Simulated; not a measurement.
## C₂H₄SSi: geometry relaxation

System: C₂H₄SSi.
Method: RKS SPW92 (LDA)/def2-SVP.

Figures and captions count atoms from 1; the log counts them from 0 in places.

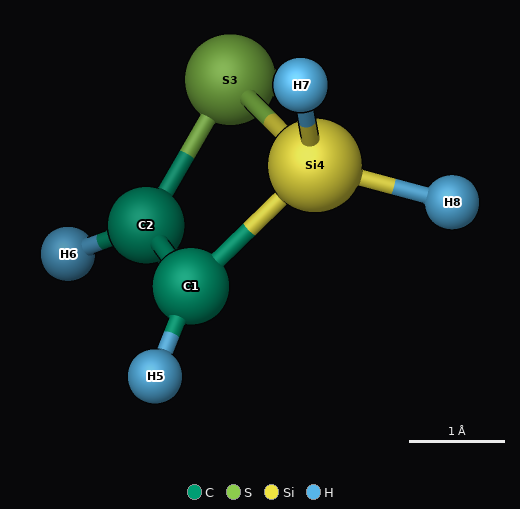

**Figure 1.** The starting structure (ball-and-stick view, seen at a tilt; atoms are numbered from 1 in the order of the input).

Input file
```yaml
crystal:
  periodic: [false, false, false]
  atoms:
    - { symbol: C, position_ang: [-0.572854, 0.728196, -0.118512] }
    - { symbol: C, position_ang: [0.561079, 0.978276, 0.591234] }
    - { symbol: S, position_ang: [1.612421, -0.476621, 0.753206] }
    - { symbol: Si, position_ang: [-0.16801, -1.062132, -0.41775] }
    - { symbol: H, position_ang: [-1.362912, 1.455532, -0.348736] }
    - { symbol: H, position_ang: [0.888342, 1.928067, 1.053825] }
    - { symbol: H, position_ang: [-1.013396, -2.109133, 0.251858] }
    - { symbol: H, position_ang: [0.14743, -1.499385, -1.820925] }
basis:
  gaussian: { orbitals: def2-SVP }
hamiltonian:
  xc: lda
output:
  forces: true
relax:
  f_tol: 0.003
  max_steps: 120
```

Machine: 1 thread of Arm Neoverse V2, 24 GiB of memory available, shared host.

Launch command:
```bash
dft run input.yaml --threads 1 --pin off --max-ram 2560MiB --backend cpu --events-out ev --progress --plain --runs-dir out
```

The program's output
```
The last accepted step is kept in [file] (removed where the run ends without a failure and the disk answers)
Engine: dft, aarch64-unknown-linux-gnu
Functional definition: SPW92
  exchange = slater_x
  correlation = pw_c
949 factors; their error is unknown
mean field evaluation 1: about -20744.6396 eV, gradient 6.3e1 eV
mean field evaluation 2: about -20666.8091 eV, gradient 1.4e2 eV
mean field evaluation 4: about -20753.1695 eV, gradient 2.8e1 eV
mean field evaluation 8: about -20755.2168 eV, gradient 1.3e-1 eV
mean field evaluation 16: about -20755.1486 eV, gradient 5.7e-4 eV
mean field -20755.14860772 eV, -762.7376429888 hartree, gradient 2.2e-5 eV, S^2 0.000000; 0 other end points of the search recorded, 0 dependent functions left out
the calculation of the forces begins
reference -20755.14863661 eV, -762.7376440506 hartree; 23, 23 occupied and 61, 61 virtual orbitals, 949 factors
relax step   1: F+E_penalty+E_count = -20755.14860772 eV  Δ(F+E_penalty+E_count) = +0.000e0 eV  max|allowed force component| = 5.429e-1 eV/Å  Δτ_max = 0.0000 Å  (28 SCF iters, accepted)
these checks for a lower state are left out or cut short: starts, cluster_reference, orbital_swaps, neighbouring_geometries, increment
949 factors; their error is unknown
mean field -20755.15782119 eV, -762.7379815775 hartree, gradient 1.4e-5 eV, S^2 0.000000; 0 other end points of the search recorded, 0 dependent functions left out
the calculation of the forces begins
reference -20755.15785002 eV, -762.7379826368 hartree; 23, 23 occupied and 61, 61 virtual orbitals, 949 factors
relax step   2: F+E_penalty+E_count = -20755.15782119 eV  Δ(F+E_penalty+E_count) = -9.213e-3 eV  max|allowed force component| = 2.710e-1 eV/Å  Δτ_max = 0.0113 Å  (31 SCF iters, accepted)
these checks for a lower state are left out or cut short: starts, cluster_reference, orbital_swaps, neighbouring_geometries, increment
949 factors; their error is unknown
mean field evaluation 32: about -20755.1602 eV, gradient 1.4e-5 eV
mean field -20755.16017054 eV, -762.7380679144 hartree, gradient 1.4e-5 eV, S^2 0.000000; 0 other end points of the search recorded, 0 dependent functions left out
the calculation of the forces begins
reference -20755.16019932 eV, -762.7380689721 hartree; 23, 23 occupied and 61, 61 virtual orbitals, 949 factors
relax step   3: F+E_penalty+E_count = -20755.16017054 eV  Δ(F+E_penalty+E_count) = -2.349e-3 eV  max|allowed force component| = 6.191e-2 eV/Å  Δτ_max = 0.0071 Å  (31 SCF iters, accepted)
these checks for a lower state are left out or cut short: starts, cluster_reference, orbital_swaps, neighbouring_geometries, increment
949 factors; their error is unknown
mean field -20755.16022944 eV, -762.7380700789 hartree, gradient 1.3e-5 eV, S^2 0.000000; 0 other end points of the search recorded, 0 dependent functions left out
the calculation of the forces begins
reference -20755.16025822 eV, -762.7380711365 hartree; 23, 23 occupied and 61, 61 virtual orbitals, 949 factors
relax step   4: F+E_penalty+E_count = -20755.16022944 eV  Δ(F+E_penalty+E_count) = -5.890e-5 eV  max|allowed force component| = 3.568e-2 eV/Å  Δτ_max = 0.0036 Å  (31 SCF iters, accepted)
these checks for a lower state are left out or cut short: starts, cluster_reference, orbital_swaps, neighbouring_geometries, increment
949 factors; their error is unknown
mean field -20755.16029224 eV, -762.7380723871 hartree, gradient 1.3e-5 eV, S^2 0.000000; 0 other end points of the search recorded, 0 dependent functions left out
the calculation of the forces begins
reference -20755.16032102 eV, -762.7380734446 hartree; 23, 23 occupied and 61, 61 virtual orbitals, 949 factors
relax step   5: F+E_penalty+E_count = -20755.16029224 eV  Δ(F+E_penalty+E_count) = -6.281e-5 eV  max|allowed force component| = 9.315e-3 eV/Å  Δτ_max = 0.0032 Å  (31 SCF iters, accepted)
these checks for a lower state are left out or cut short: starts, cluster_reference, orbital_swaps, neighbouring_geometries, increment
949 factors; their error is unknown
mean field -20755.16030378 eV, -762.7380728109 hartree, gradient 2.2e-5 eV, S^2 0.000000; 0 other end points of the search recorded, 0 dependent functions left out
the calculation of the forces begins
reference -20755.16033256 eV, -762.7380738685 hartree; 23, 23 occupied and 61, 61 virtual orbitals, 949 factors
relax step   6: F+E_penalty+E_count = -20755.16030378 eV  Δ(F+E_penalty+E_count) = -1.153e-5 eV  max|allowed force component| = 2.489e-3 eV/Å  Δτ_max = 0.0017 Å  (21 SCF iters, accepted)
949 factors; their error is unknown
mean field evaluation 64: about -20755.2287 eV, gradient 1.0e-1 eV
```

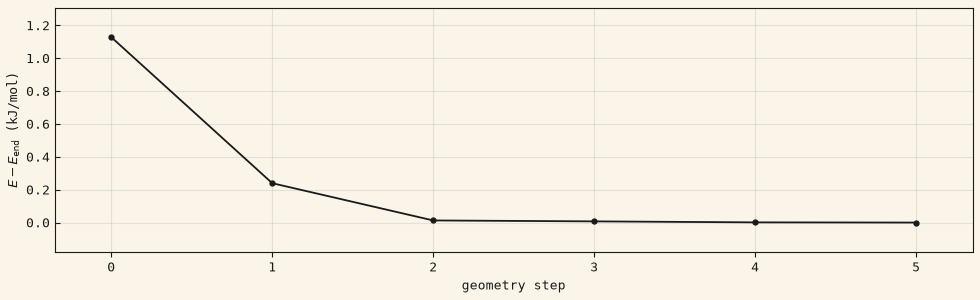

**Figure 2.** Progress of the relaxation, step by step (the first geometry is step 0 here and step 1 in the log).

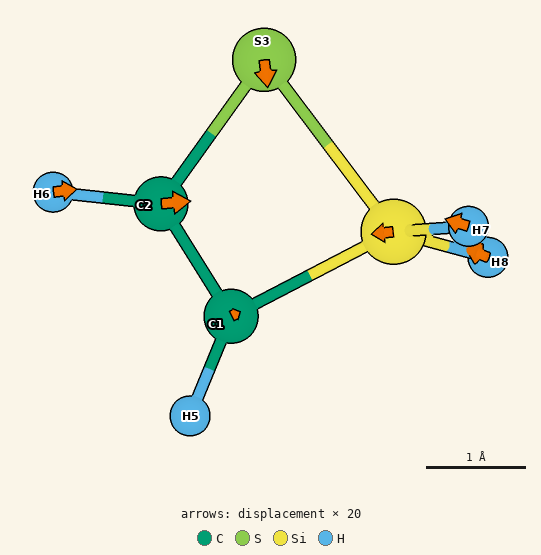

**Figure 3.** The starting structure with the displacements as orange arrows, magnified 20 times (ball-and-stick view, seen at a tilt). The two geometries are laid on each other by the best rigid fit. The largest move after the best rigid fit is that of C2, 0.016 Å. Largest moves by element: C 0.016 Å, S 0.015 Å, H 0.014 Å, Si 0.012 Å. Among the contacts that change: C2–S3 1.802 → 1.781 Å, S3–Si4 2.210 → 2.191 Å, C1–Si4 1.860 → 1.843 Å, C1–C2 1.361 → 1.354 Å. The energy falls by 1.13 kJ/mol in 5 geometry steps. Largest force component: 0.54 eV/Å at the start, 0.0025 eV/Å at the end. (Atoms are counted from 1 in the order of the input.)

```
mean field -20755.16030378 eV, -762.7380728109 hartree, gradient 2.1e-5 eV, S^2 0.000000; 1 other end points of the search recorded, 0 dependent functions left out
the calculation of the forces begins
reference -20755.16033256 eV, -762.7380738685 hartree; 23, 23 occupied and 61, 61 virtual orbitals, 949 factors
Total energy: -20755.16033256 eV, -762.7380738685 hartree
Atom 0 at    -0.571713     0.722750    -0.119521 Å, force     0.002489    -0.000856     0.001152 eV/Å
Atom 1 at     0.559267     0.963584     0.585601 Å, force     0.000445     0.001806     0.000815 eV/Å
Atom 2 at     1.599485    -0.473180     0.746598 Å, force    -0.002449     0.000215    -0.001029 eV/Å
Atom 3 at    -0.166735    -1.051020    -0.413770 Å, force     0.000200    -0.000884    -0.000427 eV/Å
Atom 4 at    -1.361811     1.454014    -0.347784 Å, force    -0.000428    -0.000004    -0.000003 eV/Å
Atom 5 at     0.887237     1.916179     1.049631 Å, force    -0.000387    -0.000308    -0.000494 eV/Å
Atom 6 at    -1.009379    -2.100147     0.260470 Å, force     0.000204     0.000201    -0.000168 eV/Å
Atom 7 at     0.155750    -1.489381    -1.817026 Å, force    -0.000074    -0.000169     0.000155 eV/Å
Dipole moment:    -0.218247     0.069887    -0.101836 e Å
```

Trajectory as extended XYZ (Å, eV, eV/Å), 6 frames, from step=1 to step=6
```
8
Properties=species:S:1:pos:R:3:forces:R:3 step=1 energy=-20755.14861
C    -0.5729    0.7282   -0.1185    0.4662  -0.2388   0.1912
C     0.5611    0.9783    0.5912   -0.1553  -0.5429  -0.2479
S     1.6124   -0.4766    0.7532   -0.4216   0.2648  -0.1588
Si   -0.1680   -1.0621   -0.4178    0.1434   0.3990   0.1963
H    -1.3629    1.4555   -0.3487   -0.0669   0.0538  -0.0205
H     0.8883    1.9281    1.0538    0.0288   0.0710   0.0372
H    -1.0134   -2.1091    0.2519   -0.0138  -0.0117   0.0284
H     0.1474   -1.4994   -1.8209    0.0193   0.0047  -0.0259
8
Properties=species:S:1:pos:R:3:forces:R:3 step=2 energy=-20755.15782
C    -0.5715    0.7251   -0.1187    0.0911  -0.1094   0.0179
C     0.5586    0.9711    0.5872    0.0471  -0.2710  -0.0502
S     1.6031   -0.4775    0.7477   -0.1758   0.1598  -0.0531
Si   -0.1674   -1.0571   -0.4160    0.0559   0.1963   0.0892
H    -1.3630    1.4540   -0.3483   -0.0140   0.0105  -0.0050
H     0.8884    1.9214    1.0516    0.0068   0.0266   0.0108
H    -1.0113   -2.1028    0.2604   -0.0068  -0.0071  -0.0032
H     0.1552   -1.4912   -1.8198   -0.0043  -0.0058  -0.0063
8
Properties=species:S:1:pos:R:3:forces:R:3 step=3 energy=-20755.16017
C    -0.5707    0.7218   -0.1194   -0.0484   0.0137  -0.0165
C     0.5582    0.9648    0.5866    0.0619  -0.0233   0.0129
S     1.6008   -0.4726    0.7466   -0.0075   0.0145   0.0065
Si   -0.1644   -1.0517   -0.4125   -0.0169   0.0014  -0.0129
H    -1.3625    1.4511   -0.3495    0.0088  -0.0039   0.0049
H     0.8885    1.9166    1.0504   -0.0110   0.0046  -0.0004
H    -1.0112   -2.0988    0.2593    0.0054  -0.0038   0.0058
H     0.1534   -1.4883   -1.8173    0.0077  -0.0032  -0.0004
8
Properties=species:S:1:pos:R:3:forces:R:3 step=4 energy=-20755.16023
C    -0.5719    0.7225   -0.1191   -0.0124   0.0112  -0.0207
C     0.5600    0.9648    0.5834    0.0099  -0.0179   0.0357
S     1.5982   -0.4736    0.7479    0.0112   0.0075  -0.0062
Si   -0.1662   -1.0510   -0.4138   -0.0093  -0.0061   0.0023
H    -1.3632    1.4526   -0.3473    0.0040   0.0004   0.0002
H     0.8887    1.9159    1.0500   -0.0037   0.0062  -0.0108
H    -1.0096   -2.0996    0.2603    0.0000  -0.0016  -0.0017
H     0.1561   -1.4888   -1.8173    0.0004   0.0004   0.0012
8
Properties=species:S:1:pos:R:3:forces:R:3 step=5 energy=-20755.16029
C    -0.5713    0.7226   -0.1193   -0.0031  -0.0026  -0.0025
C     0.5596    0.9634    0.5857   -0.0056  -0.0014  -0.0034
S     1.5995   -0.4733    0.7467    0.0022  -0.0003   0.0008
Si   -0.1666   -1.0514   -0.4138   -0.0023   0.0038   0.0001
H    -1.3610    1.4545   -0.3470   -0.0018  -0.0023  -0.0019
H     0.8859    1.9167    1.0488    0.0093   0.0038   0.0065
H    -1.0096   -2.1002    0.2602    0.0005  -0.0007   0.0004
H     0.1556   -1.4895   -1.8172    0.0008  -0.0004   0.0000
8
Properties=species:S:1:pos:R:3:forces:R:3 step=6 energy=-20755.16030
C    -0.5717    0.7228   -0.1195    0.0025  -0.0009   0.0012
C     0.5593    0.9636    0.5856    0.0004   0.0018   0.0008
S     1.5995   -0.4732    0.7466   -0.0024   0.0002  -0.0010
Si   -0.1667   -1.0510   -0.4138    0.0002  -0.0009  -0.0004
H    -1.3618    1.4540   -0.3478   -0.0004   0.0000   0.0000
H     0.8872    1.9162    1.0496   -0.0004  -0.0003  -0.0005
H    -1.0094   -2.1001    0.2605    0.0002   0.0002  -0.0002
H     0.1557   -1.4894   -1.8170   -0.0001  -0.0002   0.0002
```

Key numbers

- outcome: converged
- total energy: −20755.1603 eV
- mean-field energy: −20755.1603 eV
- largest force (length of the vector) at the end: 0.003 eV/Å
- wall time: 9.8 s
- peak memory: 0.12 GiB
